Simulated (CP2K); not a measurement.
# Methyl acetate: bond lengths and angles

Methyl acetate (C₃H₆O₂), its geometry optimised with PBE in CP2K. Hydrogen atoms carry no label.

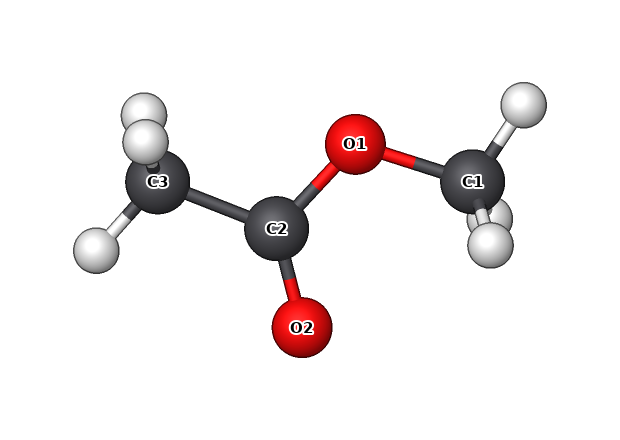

All atoms other than hydrogen lie in one plane, to within 0.01 Å. Among the bonds without hydrogen the shortest is a C–O bond with 1.219 Å, the longest a C–C bond with 1.508 Å.

| bond | length (Å) |
| --- | --- |
| C1–O1 | 1.450 |
| O1–C2 | 1.367 |
| C2–C3 | 1.508 |
| C2–O2 | 1.219 |

| angle | degrees |
| --- | --- |
| C1–O1–C2 | 114.7 |
| O1–C2–C3 | 110.8 |
| O1–C2–O2 | 123.1 |
| C3–C2–O2 | 126.1 |

Cost of the run (CP2K, relaxation, PBE, C3H6O2, 11 atoms, basis TZV2P-MOLOPT): 2.7 min of wall time on 4 threads of Arm Neoverse V1, shared host.
